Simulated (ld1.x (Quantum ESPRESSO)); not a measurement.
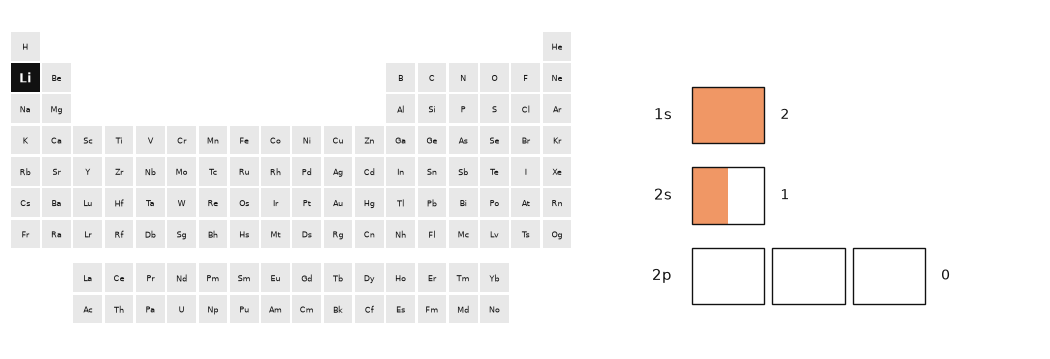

Figure 1. Left, the place of lithium in the periodic table; right, the valence shells of the reference configuration: a box for each of the 2l + 1 orbitals, shaded by the share of the shell that is filled, with the electron count at the right.

Pseudopotential generation, with input and output: Li

Lithium (Li, Z = 3), core none, reference valence 1s2 2s1 2p0, valence charge 3. Computed at this level: ultrasoft potential, LDA (PZ), scalar-relativistic, made with ld1.x (Quantum ESPRESSO) 7.5.

The input:
```
 &input
   title='Li', zed=3., rel=1, dft='PZ', iswitch=3,
   config='[He] 2s1 2p0 3d-2',
   nld=3, rlderiv=4.70, eminld=-6.0, emaxld=5.0, deld=0.02
 /
 &inputp
   pseudotype=3, tm=.true., lloc=-1, rcloc=2.85,
   nlcc=.false.,
   which_augfun='PSQ', rmatch_augfun=0.85,
   file_pseudopw='Li.UPF', file_wfcaegen='ae.wfc', file_wfcncgen='nc.wfc', file_beta='beta', file_chi='chi', file_wfcusgen='us.wfc'
 /
6
1S  1  0   2.00   0.00  1.20  1.84  0.0
2S  2  0   1.00   0.00  1.20  1.84  0.0
2P  2  1   0.00   0.00  3.65  4.35  0.0
2P  2  1   0.00   0.70  3.65  4.35  0.0
3D  3  2  -2.00   0.05  3.25  3.90  0.0
3D  3  2  -2.00   2.80  3.25  3.90  0.0
 &test
   configts(1)='1s2 2s1 2p0'
 /
```

Input of the test run:
```
 &input
   title='Li', zed=3., rel=1, dft='PZ', iswitch=2,
   config='[He] 2s1 2p0 3d-2'
 /
 &test
   file_pseudo='Li.UPF', nconf=7,
   configts(1)='1s2 2s1 2p0',
   configts(2)='1s2 2s0 2p0',
   configts(3)='1s2 2s0.5 2p0',
   configts(4)='1s2 2s0 2p1',
   configts(5)='1s1 2s1 2p0',
   configts(6)='1s2 2s1 2p0', lsdts(6)=1,
   configts(7)='1s2 2s0.5 2p0', lsdts(7)=1
 /
```

Hardware: 1 CPU thread, shared host.

Launched with:
```bash
ld1.x < Li.in > Li.out
```

Output:
```
     Program LD1 v.7.5
     --------------------------- All-electron run ----------------------------

     Li
     scalar relativistic calculation

     atomic number is  3.00
     dft =PZ   lsd =0 sic =0 latt =0  beta=0.20 tr2=1.0E-14
     Exchange-correlation= PZ
                           (   1   1   0   0   0   0   0)
     mesh =1017 r(mesh) =  99.62247 a.u. xmin = -7.00 dx = 0.01250
     1 Ry =  13.60569312 eV, c = 137.03599908

     n l     nl                  e(Ry)          e(Ha)          e(eV)
     1 0     1S 1( 2.00)        -3.7559        -1.8779       -51.1013
     2 0     2S 1( 1.00)        -0.2114        -0.1057        -2.8768
     2 1     2P 1( 0.00)        -0.0829        -0.0415        -1.1282

     final scf error:  4.7E-15 reached in  14 iterations

     Etot =     -14.669720 Ry,      -7.334860 Ha,    -199.591708 eV

     Ekin =      14.477654 Ry,       7.238827 Ha,     196.978513 eV
     Encl =     -33.827029 Ry,     -16.913514 Ha,    -460.240172 eV
     Eh   =       7.982512 Ry,       3.991256 Ha,     108.607605 eV
     Exc  =      -3.302857 Ry,      -1.651428 Ha,     -44.937653 eV

     normalization and overlap integrals

     s(1S/1S) =  1.000000  <r> =   0.5887  <r2> =    0.4765  r(max) =   0.3638
     s(2S/2S) =  1.000000  <r> =   3.9312  <r2> =   18.4427  r(max) =   3.1233
     s(2P/2P) =  1.000000  <r> =   5.0086  <r2> =   30.9523  r(max) =   3.9114

     ------------------------ End of All-electron run ------------------------

     --------------------- Generating US pseudopotential ---------------------

      Generating local potential from pseudized AE potential:
      Matching radius rcloc =   2.8500

      Local pseudo, rcloc= 2.862 Estimated cut-off energy=     2.79 Ry
      Wfc-us  1S rcutus= 1.825  Estimated cut-off energy=    16.58 Ry
      Wfc-us  2S rcutus= 1.825  Estimated cut-off energy=    35.58 Ry
      Wfc-us  2P rcutus= 4.377  Estimated cut-off energy=     3.95 Ry
      Wfc-us  2P rcutus= 4.377  Estimated cut-off energy=     8.52 Ry
      Wfc-us  3D rcutus= 3.863  Estimated cut-off energy=     6.89 Ry
      Wfc-us  3D rcutus= 3.863  Estimated cut-off energy=     7.27 Ry

     Q pseudized with Bessel functions
     Expected ecutrho=     517.3911 due to l1=  2   l2=  2

     ------------------- End of pseudopotential generation -------------------

     --------------------------- All-electron run ----------------------------

     Li
     scalar relativistic calculation

     atomic number is  3.00
     dft =PZ   lsd =0 sic =0 latt =0  beta=0.20 tr2=1.0E-14
     Exchange-correlation= PZ
                           (   1   1   0   0   0   0   0)
     mesh =1017 r(mesh) =  99.62247 a.u. xmin = -7.00 dx = 0.01250
     1 Ry =  13.60569312 eV, c = 137.03599908

     n l     nl                  e(Ry)          e(Ha)          e(eV)
     1 0     1S 1( 2.00)        -3.7559        -1.8779       -51.1013
     2 0     2S 1( 1.00)        -0.2114        -0.1057        -2.8768
     2 1     2P 1( 0.00)        -0.0829        -0.0415        -1.1282

     final scf error:  4.7E-15 reached in  14 iterations

     Etot =     -14.669720 Ry,      -7.334860 Ha,    -199.591708 eV

     Ekin =      14.477654 Ry,       7.238827 Ha,     196.978513 eV
     Encl =     -33.827029 Ry,     -16.913514 Ha,    -460.240172 eV
     Eh   =       7.982512 Ry,       3.991256 Ha,     108.607605 eV
     Exc  =      -3.302857 Ry,      -1.651428 Ha,     -44.937653 eV

     normalization and overlap integrals

     s(1S/1S) =  1.000000  <r> =   0.5887  <r2> =    0.4765  r(max) =   0.3638
     s(2S/2S) =  1.000000  <r> =   3.9312  <r2> =   18.4427  r(max) =   3.1233
     s(2P/2P) =  1.000000  <r> =   5.0086  <r2> =   30.9523  r(max) =   3.9114

     ------------------------ End of All-electron run ------------------------

     Computing logarithmic derivative in   4.68871
     Computing logarithmic derivative in   4.68871
     Computing the partial wave expansion
     R is outside the sphere for l=    0 j= 0.00
     R is outside the sphere for l=    0 j= 0.00
     R is outside the sphere for l=    1 j= 0.00
     R is outside the sphere for l=    1 j= 0.00
     R is outside the sphere for l=    2 j= 0.00
     R is outside the sphere for l=    2 j= 0.00

     ---------------------- Testing the pseudopotential ----------------------

     Li
     scalar relativistic calculation

     atomic number is  3.00   valence charge is  3.00
     dft =PZ   lsd =0 sic =0 latt =0  beta=0.20 tr2=1.0E-14
     mesh =1017 r(mesh) =  99.62247 xmin = -7.00 dx = 0.01250

     n l     nl             e AE (Ry)        e PS (Ry)    De AE-PS (Ry)
     1 0     1S   1( 2.00)       -3.75588       -3.75587       -0.00001
     2 0     2S   1( 1.00)       -0.21144       -0.21144       -0.00000
     2 1     2P   1( 0.00)       -0.08292       -0.08291       -0.00002

     eps = 9.6E-17  iter =  4

     Etot =     -14.669720 Ry,      -7.334860 Ha,    -199.591708 eV
     Etotps =   -14.462197 Ry,      -7.231098 Ha,    -196.768212 eV

     Ekin =       3.285990 Ry,       1.642995 Ha,      44.708177 eV
     Encl =     -14.357883 Ry,      -7.178941 Ha,    -195.348949 eV
     Ehrt =       7.733405 Ry,       3.866703 Ha,     105.218337 eV
     Ecxc =      -3.175697 Ry,      -1.587849 Ha,     -43.207562 eV
     Epseu=      -7.948012 Ry,      -3.974006 Ha,    -108.138216 eV

     ---------------------- End of pseudopotential test ----------------------
```

Output of the test run (extracts):
```
     ---------------------- Testing the pseudopotential ----------------------

     Li
     scalar relativistic calculation

     atomic number is  3.00   valence charge is  3.00
     dft =PZ   lsd =0 sic =0 latt =0  beta=0.20 tr2=1.0E-14
     mesh =1017 r(mesh) =  99.62247 xmin = -7.00 dx = 0.01250

     n l     nl             e AE (Ry)        e PS (Ry)    De AE-PS (Ry)
     1 0     1S   1( 2.00)       -3.75588       -3.75587       -0.00001
     2 0     2S   1( 1.00)       -0.21144       -0.21144       -0.00000
     2 1     2P   1( 0.00)       -0.08292       -0.08291       -0.00002

     eps = 9.7E-17  iter =  4

     Etot =     -14.669720 Ry,      -7.334860 Ha,    -199.591708 eV
     Etotps =   -14.462197 Ry,      -7.231098 Ha,    -196.768212 eV

     Ekin =       3.285990 Ry,       1.642995 Ha,      44.708177 eV
     Encl =     -14.357883 Ry,      -7.178941 Ha,    -195.348949 eV
     Ehrt =       7.733405 Ry,       3.866703 Ha,     105.218337 eV
     Ecxc =      -3.175697 Ry,      -1.587849 Ha,     -43.207562 eV
     Epseu=      -7.948012 Ry,      -3.974006 Ha,    -108.138216 eV

     ---------------------- End of pseudopotential test ----------------------

     ---------------------- Testing the pseudopotential ----------------------

     Li
     scalar relativistic calculation

     atomic number is  3.00   valence charge is  3.00
     dft =PZ   lsd =0 sic =0 latt =0  beta=0.20 tr2=1.0E-14
     mesh =1017 r(mesh) =  99.62247 xmin = -7.00 dx = 0.01250

     n l     nl             e AE (Ry)        e PS (Ry)    De AE-PS (Ry)
     1 0     1S   1( 2.00)       -4.37964       -4.37964        0.00000
     2 0     2S   1( 0.00)       -0.47992       -0.47992        0.00000
     2 1     2P   1( 0.00)       -0.33591       -0.33591        0.00000

     eps = 8.0E-30  iter =  3

     Etot =     -14.284634 Ry,      -7.142317 Ha,    -194.352341 eV
     Etotps =    -8.759279 Ry,      -4.379640 Ha,    -119.176063 eV
     dEtot_ae =       0.385086 Ry
     dEtot_ps =       5.702918 Ry,   Delta E=      -5.317831 Ry

     Ekin =      -8.759279 Ry,      -4.379640 Ha,    -119.176063 eV
     Encl =       0.000000 Ry,       0.000000 Ha,       0.000000 eV
     Ehrt =       0.000000 Ry,       0.000000 Ha,       0.000000 eV
     Ecxc =       0.000000 Ry,       0.000000 Ha,       0.000000 eV

     ---------------------- End of pseudopotential test ----------------------
```

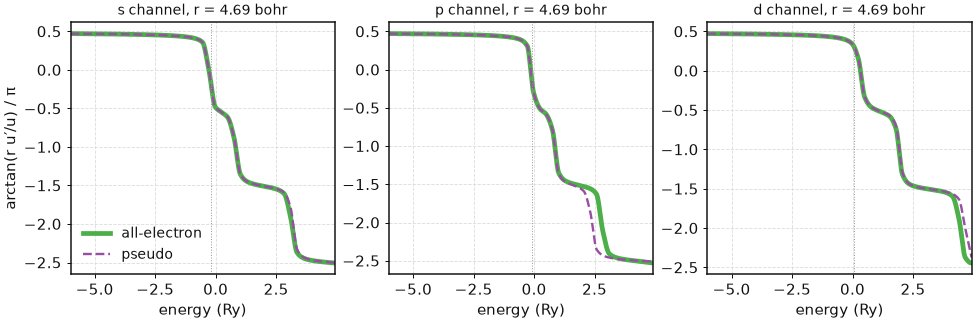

Figure 2. Unwrapped phase arctan(r u′/u) in units of π against energy, all-electron (solid) and pseudo (dashed); the pseudo phase is matched to the all-electron one at the reference energy. Here u = r R(r). The dotted line marks the reference energy of the channel.

- Range over which the phases agree within 0.05 rad: s: up to about 2.8 Ry; p: up to about 1.5 Ry; d: up to about 1.7 Ry.
- Ghost states: Going away from the reference energies, the phases part by more than π/2 in: p at about 2.4 Ry (above its reference energy, pseudo phase lower). Such a step is either a state that only one of the two atoms has or an ordinary level shifted in energy. The separate test gives: no ghost state below the valence levels in the s, p, d, f channels.

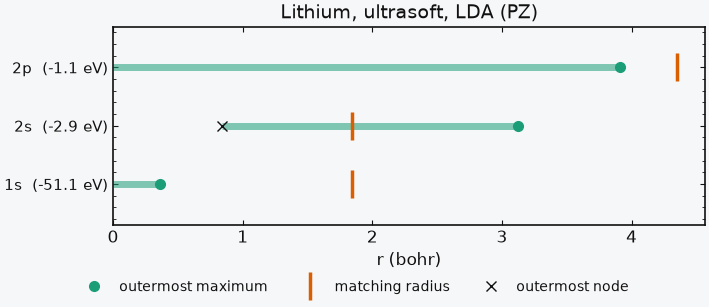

Figure 3. Outer shells of the all-electron reference atom: each bar runs from the outermost node (or the nucleus) to the outermost maximum of u(r); the tick is the radius chosen for the pseudo-wave. Shells without a tick have no pseudo-wave of their own. Levels, nodes and maxima are from ld1.x, scalar-relativistic.

- Radii against the shells: 1s: 1.84 bohr, outside the maximum; 2s: 1.84 bohr, between node and maximum; 2p: 4.35 bohr, outside the maximum.

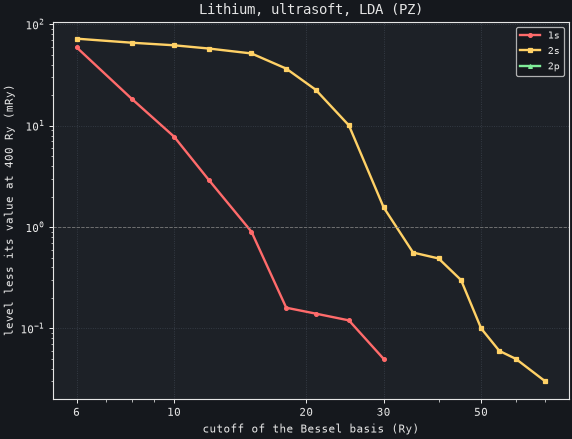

Figure 4. The pseudo-atom Hamiltonian at the reference potential is diagonalised in spherical Bessel functions (20 bohr box) up to the cutoff. Curves: distance of each valence level from its value at 400 Ry.

- Cutoffs from which each level stays within 1 mRy: 1s: 15 Ry; 2s: 35 Ry; 2p: 6 Ry or less.
- Hardest occupied shell: 2s: its level needs 35 Ry to come within 1 mRy, against 15 Ry for 1s.
- Cutoffs for 10 and 1 mRy in the occupation-weighted sum of levels: 30 Ry and 35 Ry, on the ladder of cutoffs that was run.

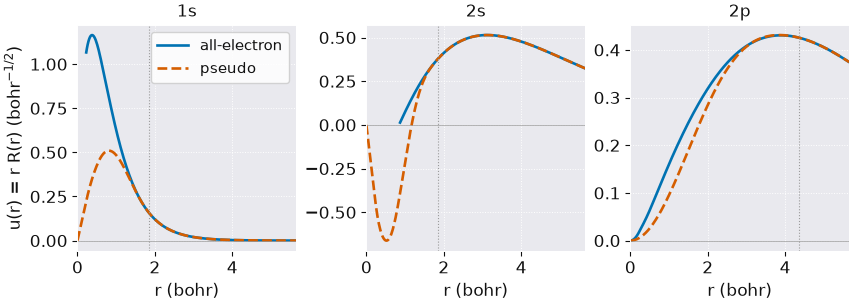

Figure 5. Partial waves u(r) = r R(r), all-electron (solid) and pseudo (dashed). Dotted lines mark the matching radii. The innermost oscillations of some all-electron curves aren't drawn. Pseudo-waves: 1s has no node; 2s has a node at about 1.2 bohr; 2p has no node. A node in 2s is allowed, since a lower shell of the same l is also in the valence.

Key numbers:

- outcome: generated
- cutoffs needed: 30 Ry and 35 Ry (the cutoffs, on a coarse ladder, from which the occupation-weighted sum of valence levels, in a spherical-Bessel basis at the reference potential, stays within 10 and 1 mRy of its value at 400 Ry); ghost states and empty shells don't enter this sum
- ghost test: no ghost state below the valence levels in the s, p, d, f channels (spherical-Bessel basis up to 400 Ry, 20 bohr box)
- configuration tests: test run stopped at test 2 of 6 (negative rho), 1 before it not solved
- lowest eigenvalue of the overlap operator S in a Bessel basis (separate test): 0.13 (s channel)
- density cutoff estimated by the generator: 517 Ry
- range over which the phases arctan(r u′/u) at the test radius agree within 0.05 rad (a looser test near the poles than one of phase shifts): s: up to about 2.8 Ry; p: up to about 1.5 Ry; d: up to about 1.7 Ry
- wall time: 0.68 s
